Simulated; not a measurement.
# Ni3Ru: one candidate structure

Aim: relax Ni3Ru from this start, BiF3 (D0_3) type (Fm-3m, No. 225), and see where it ends.

Program: an electronic-structure code. Level of theory: DFT PBE, scalar-relativistic, plane waves, PAW. These are calculated values, not measurements.

## Step 1: The structure to begin with

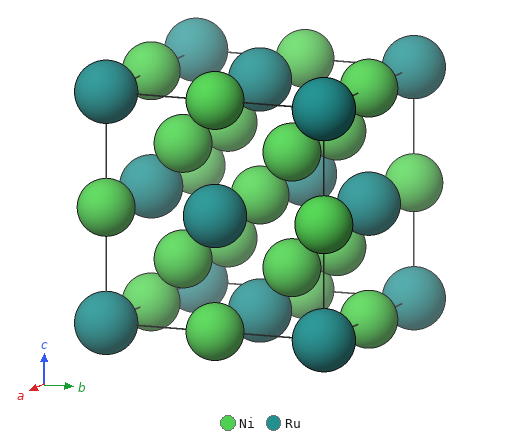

Start, viewed slightly off an axis; nickel green, ruthenium teal. Atoms on the faces are drawn again on the opposite ones. The cell drawn here is the conventional one.

As a file:

```cif
data_structure
_symmetry_space_group_name_H-M 'Fm-3m'
_symmetry_Int_Tables_number 225
_cell_length_a 5.7751
_cell_length_b 5.7751
_cell_length_c 5.7751
_cell_angle_alpha 90.000
_cell_angle_beta 90.000
_cell_angle_gamma 90.000
_cell_volume 192.61
loop_
_atom_site_label
_atom_site_type_symbol
_atom_site_symmetry_multiplicity
_atom_site_Wyckoff_symbol
_atom_site_fract_x
_atom_site_fract_y
_atom_site_fract_z
_atom_site_occupancy
Ni1 Ni 4 b 0.50000 0.00000 0.00000 1
Ni2 Ni 8 c 0.25000 0.75000 0.75000 1
Ru1 Ru 4 a 0.00000 0.00000 0.00000 1
```

## Step 2: Quick check of gap, pressure and forces

Input file input.yaml:

```yaml
crystal:
  lattice:
    - [0.0, 2.8875332371, 2.8875332371]
    - [2.8875332371, 0.0, 2.8875332371]
    - [2.8875332371, 2.8875332371, 0.0]
  atoms:
    - { symbol: Ni, position: [0.5, 0.5, 0.5], spin: 2.0 }
    - { symbol: Ni, position: [0.25, 0.25, 0.25], spin: 2.0 }
    - { symbol: Ni, position: [0.75, 0.75, 0.75], spin: 2.0 }
    - { symbol: Ru, position: [0.0, 0.0, 0.0] }
basis:
  ecutwfc: 420
kpoints:
  mp_grid: { grid: [6, 6, 6] }
hamiltonian:
  xc: pbe
scf:
  occupations: { method: gaussian, width: 0.1 }
  lower_state_search: "off"
output:
  forces: true
  stress: true
  eigenvalues: true
  populations: true
magnetization:
  spin_polarized: true
```

Launch:

```bash
$ dft run input.yaml --threads 1 --pin off --max-ram 2560MiB --backend cpu --events-out ev --progress --plain --runs-dir out
```

Output (excerpt; [...] marks lines left out):

```text
[...]
SCF converged after 22 iterations
Magnetization: 2.4479 μB (36.2239 up, 33.7761 down)
Absolute magnetization: 2.6097 μB (∫|ρ↑−ρ↓|, with the PAW one-centre terms)
Spin contamination: 0.0191 ħ² per cell (⟨S²⟩ above its minimum at these occupations)
Per-site moments (μB) at R_I (Å): [(0.4316558301146125, 1.0315293192602124), (0.5093050059364012, 1.0315293192602124), (0.5093050059364006, 1.0315293192602122), (0.9846930085597099, 1.0315293192602122)]
Free energy (F): -23396.944189 eV
[...]
E sigma→0 (E₀):  -23396.928295 eV
Entropy (-TS):   -0.031789 eV (-7.947 meV/atom)
Fermi energy:    18.713362 eV
[...]
--- Forces (eV/Å), atoms counted from 1 ---
  atom   1  Ni     0.00000000    -0.00000000     0.00000000
  atom   2  Ni     0.00000000    -0.00000000    -0.00000000
  atom   3  Ni     0.00000000     0.00000000    -0.00000000
  atom   4  Ru    -0.00000000    -0.00000000     0.00000000
[...]
--- Stress (GPa, compression-positive) ---
       -2.998495      -0.000000       0.000000
       -0.000000      -2.998495       0.000000
       -0.000000       0.000000      -2.998495
  P = ⅓ Tr σ = -2.9985 GPa (-29.985 kbar)
--- Band table (eV; the first three rows and the last of 32) ---
[...]
--- Löwdin populations: 4 sites ---
  site symbol       q [e]    m [muB]
     0     Ni     17.7112     0.4119
     1     Ni     17.6674     0.4991
     2     Ni     17.6674     0.4991
     3     Ru     16.2375     1.1123
  spilling = 0.010236 (of n_electrons = 70.000000)
```

Wall time 4.1 s (1 thread of Intel Xeon 6975P-C (Granite Rapids), shared host); peak memory 0.41 GiB.

By site:

```csv
atom,moment in the atom's sphere (μB),Löwdin electrons
Ni1,0.43,17.71
Ni2,0.51,17.67
Ni3,0.51,17.67
Ru4,0.98,16.24
```

The Löwdin counts miss 0.72 of the 70 electrons, which the atomic orbitals do not span, so they are no charges.

From the probe: pressure -3.0 GPa, largest force 0.00 eV/Å, gap on this mesh none (metal). The gap decides the next run's mesh: 14×14×14 points.

## Step 3: Relaxing cell and atoms

Input file input.yaml:

```yaml
crystal:
  lattice:
    - [0.0, 2.8875332371, 2.8875332371]
    - [2.8875332371, 0.0, 2.8875332371]
    - [2.8875332371, 2.8875332371, 0.0]
  atoms:
    - { symbol: Ni, position: [0.5, 0.5, 0.5], spin: 0.47 }
    - { symbol: Ni, position: [0.25, 0.25, 0.25], spin: 0.56 }
    - { symbol: Ni, position: [0.75, 0.75, 0.75], spin: 0.56 }
    - { symbol: Ru, position: [0.0, 0.0, 0.0], spin: 1.08 }
basis:
  ecutwfc: 420
kpoints:
  mp_grid: { grid: [14, 14, 14] }
hamiltonian:
  xc: pbe
scf:
  occupations: { method: gaussian, width: 0.1 }
output:
  forces: true
  stress: true
  eigenvalues: true
  populations: true
magnetization:
  spin_polarized: true
relax:
  adjacent_minimum: "off"
  f_tol: 0.01
  max_steps: 80
  cell: { stress_tol: 0.05 }
```

Launch:

```bash
$ dft run input.yaml --threads 1 --pin off --max-ram 2560MiB --backend cpu --events-out ev --progress --plain --runs-dir out
```

Output:

```text
Warning: RAYON_NUM_THREADS=1 ignored (pool sized by the plan → 1); use --threads N
Engine: dft, x86_64-unknown-linux-gnu
Pseudopotentials: kind: paw
Pseudopotential: Ni, paw, valence charge 18, recommended cutoff 420 eV (normal), Ni.paw
Pseudopotential: Ru, paw, valence charge 16, recommended cutoff 420 eV (normal), Ru.paw
Functional definition: PBE
  parameter kappa = 0.804
  parameter beta = 0.06672455060314922
  exchange = pbe_x(kappa = kappa, mu = beta*pi^2/3)
  correlation = pbe_c(beta = beta)
Crystal: 4 atoms, lattice volume = 48.152 Å³
Basis set: ecut = 420 eV, 941 PW (Γ), exchange–correlation on 60×60×60 points (8 copies of the dense FFT grid, shifted against one another)
Bands: 44, of which v1, the nominal top of the filled ones, is band 35 counted from 1 (34 counted from 0)
Symmetry: 48 space group operations
Space group: Fm-3m (ITA 225), of the structure as read, at distance tolerance 3.6e-5 Å
Magnetic group: BNS 225.116 (UNI 1618), of the structure as read, at distance tolerance 3.6e-5 Å
k-points: 104 of 2744
Non-local potential: Ni, projectors of the file, l = 0: 3, l = 1: 2, l = 2: 3, l = 3: 1
Non-local potential: Ru, projectors of the file, l = 0: 3, l = 1: 2, l = 2: 2, l = 3: 1
PAW form: soft (Blöchl's): semilocal exchange-correlation on the pseudo side does not see the compensation charge
PAW one-centre angular grid: Ni, 590 points (default); XC on 64 Gauss nodes
PAW one-centre angular grid: Ru, 590 points (default); XC on 64 Gauss nodes
Initial density: superposition of atomic densities (chi_scale 0.1, normalization cell)
Starting moments: Σ|m| = 2.67 μB on 4 of 4 sites
Initial wavefunctions: pseudopotential atomic-orbital guess
Functional: x = pbe(κ = 0.804, μ = 0.2195149727645171), c = pbe(β = 0.06672455060314922)
SCF iter   1: F=—  HF=-23394.864527 eV  |F-HF|=—  |Δ(HF+E_count)|=         —  Δρ=4.72e-2 (↑4.49e-2 ↓4.72e-2)  dr2=4.99e0  dr2_m=5.89e-2  M=2.362 μB ∫|m|=2.420 μB  β_m=0.30  ethr=3.10e-3  ⟨swp⟩=5.4  Hψ=28536  notcnv=0  defer=30
Mixer restart at iter 1: flushing history
preconditioner: auto → Kerker (q_TF=auto, 2.904 Å⁻¹)  [metal: Δε(μ)=0.000 eV  Ē_g=7.578 eV  σ=0.100 eV  W_gap=0.00  n_scr=14 (ndim 8)  ℏωp=33.0 eV  f_vac=0.000  D(μ)=8.09/eV (n_scr^D=136)]
spin=Collinear: Kerker preconditioning applied to the charge; magnetization (m = ρ↑ − ρ↓) channel mixes plain (no charge-response kernel on spin).
SCF iter   2: F=—  HF=-23394.877506 eV  |F-HF|=—  |Δ(HF+E_count)|=   1.30e-2  Δρ=3.39e-2 (↑3.39e-2 ↓3.34e-2)  dr2=3.12e0  dr2_m=2.73e-2  M=2.339 μB ∫|m|=2.410 μB  β_m=0.56  ethr=3.10e-3  ⟨swp⟩=2.0  Hψ=11994  notcnv=0  defer=541
SCF iter   3: F=—  HF=-23396.662689 eV  |F-HF|=—  |Δ(HF+E_count)|=    1.79e0  Δρ=1.28e-2 (↑1.13e-2 ↓1.28e-2)  dr2=2.66e-1  dr2_m=8.39e-3  M=2.318 μB ∫|m|=2.416 μB  β_m=0.57  ethr=3.10e-3  ⟨swp⟩=2.9  Hψ=15996  notcnv=0  defer=542
SCF iter   4: F=—  HF=-23396.903210 eV  |F-HF|=—  |Δ(HF+E_count)|=         —  Δρ=1.85e-2 (↑1.32e-2 ↓1.85e-2)  dr2=3.44e-1  dr2_m=2.04e-2  M=2.367 μB ∫|m|=2.480 μB  β_m=0.57  ethr=3.79e-4  ⟨swp⟩=2.1  Hψ=15660  notcnv=0  defer=552
Mixer restart at iter 4: flushing history
SCF iter   5: F=—  HF=-23396.938958 eV  |F-HF|=—  |Δ(HF+E_count)|=   3.57e-2  Δρ=1.02e-2 (↑9.98e-3 ↓1.02e-2)  dr2=7.51e-2  dr2_m=4.61e-3  M=2.401 μB ∫|m|=2.521 μB  β_m=0.52  ethr=3.79e-4  ⟨swp⟩=2.0  Hψ=15682  notcnv=0  defer=552
SCF iter   6: F=—  HF=-23396.928730 eV  |F-HF|=—  |Δ(HF+E_count)|=   1.02e-2  Δρ=7.15e-3 (↑7.15e-3 ↓4.15e-3)  dr2=3.95e-2  dr2_m=4.48e-3  M=2.461 μB ∫|m|=2.584 μB  β_m=0.56  ethr=1.07e-4  ⟨swp⟩=2.0  Hψ=18774  notcnv=0  defer=561
SCF iter   7: F=—  HF=-23396.936626 eV  |F-HF|=—  |Δ(HF+E_count)|=   7.90e-3  Δρ=3.90e-3 (↑3.42e-3 ↓3.90e-3)  dr2=9.10e-3  dr2_m=2.91e-3  M=2.503 μB ∫|m|=2.634 μB  β_m=0.68  ethr=5.64e-5  ⟨swp⟩=2.0  Hψ=13323  notcnv=0  defer=561
SCF iter   8: F=—  HF=-23396.942123 eV  |F-HF|=—  |Δ(HF+E_count)|=   5.50e-3  Δρ=5.06e-3 (↑2.51e-3 ↓5.06e-3)  dr2=1.45e-2  dr2_m=1.34e-3  M=2.540 μB ∫|m|=2.675 μB  β_m=0.63  ethr=1.30e-5  ⟨swp⟩=2.0  Hψ=16874  notcnv=0  defer=561
SCF iter   9: F=—  HF=-23396.940439 eV  |F-HF|=—  |Δ(HF+E_count)|=   1.68e-3  Δρ=1.97e-3 (↑1.20e-3 ↓1.97e-3)  dr2=1.68e-3  dr2_m=5.30e-4  M=2.557 μB ∫|m|=2.697 μB  β_m=0.81  ethr=1.30e-5  ⟨swp⟩=2.0  Hψ=12124  notcnv=0  defer=561
SCF iter  10: F=—  HF=-23396.940337 eV  |F-HF|=—  |Δ(HF+E_count)|=   1.01e-4  Δρ=9.61e-4 (↑5.20e-4 ↓9.61e-4)  dr2=7.80e-4  dr2_m=3.67e-5  M=2.582 μB ∫|m|=2.726 μB  β_m=0.85  ethr=2.40e-6  ⟨swp⟩=2.0  Hψ=12814  notcnv=0  defer=561
SCF iter  11: F=—  HF=-23396.940268 eV  |F-HF|=—  |Δ(HF+E_count)|=   6.93e-5  Δρ=2.94e-4 (↑2.94e-4 ↓2.43e-4)  dr2=6.10e-5  dr2_m=1.39e-5  M=2.584 μB ∫|m|=2.728 μB  β_m=0.92  ethr=1.11e-6  ⟨swp⟩=1.3  Hψ=9490  notcnv=0  defer=561
SCF iter  12: F=—  HF=-23396.940257 eV  |F-HF|=—  |Δ(HF+E_count)|=   1.14e-5  Δρ=9.45e-5 (↑9.45e-5 ↓8.65e-5)  dr2=7.89e-6  dr2_m=9.90e-7  M=2.590 μB ∫|m|=2.735 μB  β_m=0.87  ethr=8.71e-8  ⟨swp⟩=2.1  Hψ=12645  notcnv=0  defer=561
SCF iter  13: F=—  HF=-23396.940256 eV  |F-HF|=—  |Δ(HF+E_count)|=   6.41e-7  Δρ=2.53e-5 (↑1.66e-5 ↓2.53e-5)  dr2=4.56e-7  dr2_m=6.64e-8  M=2.589 μB ∫|m|=2.735 μB  β_m=0.93  ethr=1.13e-8  ⟨swp⟩=2.0  Hψ=13272  notcnv=0  defer=557
SCF iter  14: F=—  HF=-23396.940256 eV  |F-HF|=—  |Δ(HF+E_count)|=   5.22e-8  Δρ=1.79e-5 (↑8.10e-6 ↓1.79e-5)  dr2=2.09e-7  dr2_m=2.03e-8  M=2.589 μB ∫|m|=2.735 μB  β_m=0.97  ethr=6.52e-10  ⟨swp⟩=2.0  Hψ=12218  notcnv=0  defer=557
SCF iter  15: F=—  HF=-23396.940256 eV  |F-HF|=—  |Δ(HF+E_count)|=   5.96e-9  Δρ=1.03e-5 (↑5.54e-6 ↓1.03e-5)  dr2=8.07e-8  dr2_m=3.11e-9  M=2.590 μB ∫|m|=2.735 μB  β_m=0.81  ethr=2.99e-10  ⟨swp⟩=1.0  Hψ=9168  notcnv=0  defer=557
SCF iter  16: F=-23396.940256 eV  HF=-23396.940256 eV  |F-HF|=5.28e-9  |Δ(HF+E_count)|=   1.50e-8  Δρ=2.30e-6 (↑1.13e-6 ↓2.30e-6)  dr2=5.33e-9  dr2_m=1.89e-10  M=2.590 μB ∫|m|=2.735 μB  ethr=1.15e-10  ⟨swp⟩=7.9  Hψ=35702  notcnv=0
SCF 1 converged in 16 iterations: F = -23396.940256 eV  dr2 = 5.33e-9
relax step   1: F+E_penalty+E_count = -23396.94025586 eV  Δ(F+E_penalty+E_count) = +0.000e0 eV  max|allowed force component| = 1.388e-17 eV/Å  Δτ_max = 0.0000 Å  P = -2.852 GPa  Ω = 48.152 Å³  (16 SCF iters, dr2 threshold 1.00e-7 eV, accepted)
[... 18 lines left out ...]
relax step   2: F+E_penalty+E_count = -23396.94651824 eV  Δ(F+E_penalty+E_count) = -6.262e-3 eV  max|allowed force component| = 5.551e-17 eV/Å  Δτ_max = 0.0000 Å  P = -0.812 GPa  Ω = 47.626 Å³  energy of the carried Pulay correction = +2.143e-4 eV  (11 SCF iters, dr2 threshold 4.00e-7 eV, accepted)
[... 14 lines left out ...]
relax step   3: F+E_penalty+E_count = -23396.94710594 eV  Δ(F+E_penalty+E_count) = -5.877e-4 eV  max|allowed force component| = 4.626e-17 eV/Å  Δτ_max = 0.0000 Å  P = +0.032 GPa  Ω = 47.421 Å³  energy of the carried Pulay correction = +2.990e-4 eV  (10 SCF iters, dr2 threshold 4.00e-7 eV, accepted)
[... 16 lines left out ...]
relax step   4: F+E_penalty+E_count = -23396.94677197 eV  Δ(F+E_penalty+E_count) = +3.340e-4 eV  max|allowed force component| = 3.585e-17 eV/Å  Δτ_max = 0.0000 Å  P = +0.045 GPa  Ω = 47.421 Å³  stress off target by 4.49e-2 GPa  SCF on the basis re-selected at this cell (its energy is not comparable with the rows above)  (12 SCF iters)
basis re-selected at this cell: Δ(F+E_penalty+E_count) = +3.340e-4 eV, ΔP = +0.013 GPa vs the last step (what re-selecting the basis moved, of the pressure what is left beyond the Pulay correction that the steps carried, after the strain that the cell walked since its last selection, with what the two solves' SCF thresholds leave and, on support functions, any second-order correction that the steps lacked; it is no measure of the basis error at this ecutwfc). This SCF's stress stands 4.49e-2 GPa from its target on what of the cell is left free (relax.cell.stress_tol is 5.00e-2 GPa) and its largest allowed force component is 3.59e-17 eV/Å (relax.f_tol is 1.00e-2 eV/Å): within both
SCF converged after 12 iterations
Magnetization: 2.3917 μB (36.1958 up, 33.8042 down)
Absolute magnetization: 2.5209 μB (∫|ρ↑−ρ↓|, with the PAW one-centre terms)
Spin contamination: 0.0178 ħ² per cell (⟨S²⟩ above its minimum at these occupations)
Per-site moments (μB) at R_I (Å): [(0.3956676125080123, 1.0262836813827039), (0.49940839026662703, 1.0262836813827039), (0.499408390266627, 1.0262836813827039), (0.9661528848440062, 1.0262836813827039)]
Free energy (F): -23396.946772 eV
Harris-Foulkes:  -23396.946772 eV  (|F-HF|=1.46e-11)
Internal energy: -23396.913539 eV  (E = F + TS)
E sigma→0 (E₀):  -23396.930156 eV
Entropy (-TS):   -0.033233 eV (-8.308 meV/atom)
Fermi energy:    19.062160 eV
--- Per-component energies (eV) ---
  E_band       = -918.007538
  E_kinetic    = 1359.599677
  E_local      = -11890.273921  (includes V_loc(G=0)·N_el)
  E_nonlocal   = 2252.766238
  E_hartree    = 4862.685810
  E_xc         = -443.969009
  E_vxc        = -565.928114  (∫ρ·V_xc dr)
  E_paw        = -8351.244854  (= ΣΔE_a)
  E_vpaw       = -1799.544646  (= ΣTr[D̂ρ^β])
  E_aug_tail   = 0.001320  (compensation charges beyond the density's cutoff)
  E_ewald      = -11186.478802
  E_smearing   = -0.033233  (= −TS)
  E_closure    = 0.000000  (closes the sum)
  Σ components = -23396.946772   (vs F -23396.946772, Δ=0.00e0)
--- Forces (eV/Å), atoms counted from 1 ---
  atom   1  Ni    -0.00000000     0.00000000    -0.00000000
  atom   2  Ni     0.00000000     0.00000000    -0.00000000
  atom   3  Ni     0.00000000    -0.00000000     0.00000000
  atom   4  Ru     0.00000000     0.00000000     0.00000000
  max |Σ_I F_I| component: 4.63e-17 eV/Å
--- Stress (GPa, compression-positive) ---
        0.044860       0.000000      -0.000000
        0.000000       0.044860       0.000000
       -0.000000       0.000000       0.044860
  P = ⅓ Tr σ = 0.0449 GPa (0.449 kbar)
--- Band table (eV; the first three rows and the last of 208) ---
  k-point 0 ↑: bands = ["-84.4450", "-84.4400", "-84.0969", "-54.0080", "-44.8404", "-44.8404", "-44.8404", "-44.8277", "-44.8277", "-44.8277", "-44.4845", "-44.4845", "-44.4845", "-24.0276", "-24.0276", "-24.0276", "10.4410", "14.2754", "14.2754", "15.2824", "15.2824", "15.2824", "16.0784", "16.0784", "16.0784", "16.7688", "16.7688", "16.7688", "18.0229", "18.0229", "18.0745", "18.0745", "19.0503", "19.0503", "19.1271", "19.1271", "19.1271", "26.5857", "26.5857", "26.5857", "27.0720", "28.7264", "28.7264", "28.7264"]
[... 3 lines left out ...]
--- Relaxed structure (3 steps of the walk, 3 accepted, 1 SCFs on fresh bases) ---
  F+E_penalty+E_count = -23396.94677197 eV   max|allowed force component| = 3.585e-17 eV/Å   (the final SCF, on the basis selected at the relaxed cell)
  cell:  # Å, volume = 47.4208 Å³
    - [-5.09537203289559e-35, 2.872849259205936, 2.872849259205936]
    - [2.872849259205936, -3.757836874260497e-34, 2.872849259205936]
    - [2.872849259205936, 2.872849259205936, 5.732293537007537e-35]
  atoms:
    - { symbol: Ni, position: [0.5000000000000001, 0.5000000000000001, 0.5000000000000001] }
    - { symbol: Ni, position: [0.25000000000000006, 0.25000000000000006, 0.25000000000000006] }
    - { symbol: Ni, position: [0.7500000000000001, 0.7500000000000001, 0.7500000000000001] }
    - { symbol: Ru, position: [-9.861419009298473e-35, 1.1103323825088593e-34, 5.970696229760196e-35] }
--- Löwdin populations: 4 sites ---
  site symbol       q [e]    m [muB]
     0     Ni     17.7100     0.3765
     1     Ni     17.6640     0.4889
     2     Ni     17.6640     0.4889
     3     Ru     16.2333     1.0977
  spilling = 0.010411 (of n_electrons = 70.000000)
```

Run time: 76 s. Hardware: 1 thread of Intel Xeon 6975P-C (Granite Rapids), shared host; peak memory 0.69 GiB.

Relaxation path:

```
step  energy from step 1 (eV/cell)  largest force component (eV/Å)  pressure (GPa)  volume (Å³)
   1                        0.0000                          0.0000           -2.85        48.15
   2                       -0.0063                          0.0000           -0.81        47.63
   3                       -0.0068                          0.0000            0.03        47.42
   4                       -0.0065                          0.0000            0.04        47.42
```

Step 1 is the start. Step 4 repeats the geometry before it on a plane-wave basis chosen anew for that cell, so its energy need not be comparable with the rows above.

Lengths and angles in the start's conventional setting:

|  | before | after | change |
| --- | --- | --- | --- |
| a (Å) | 5.775 | 5.746 | -0.5 % |
| b (Å) | 5.775 | 5.746 | -0.5 % |
| c (Å) | 5.775 | 5.746 | -0.5 % |
| volume (Å³/atom) | 12.04 | 11.86 | -1.5 % |
| shortest distance (Å) | 2.501 | 2.488 | -0.5 % |
| space group (0.01 Å) | Fm-3m | Fm-3m | same |

Forces and stress were held to the start's 48 operations: a distortion of lower symmetry was not tested.

Site by site:

```csv
atom,moment in the atom's sphere (μB),Löwdin electrons
Ni1,0.40,17.71
Ni2,0.50,17.66
Ni3,0.50,17.66
Ru4,0.97,16.23
```

The Löwdin counts miss 0.73 of the 70 electrons, which the atomic orbitals do not span, so they are no charges.

(Continued in part 2 of 2.)
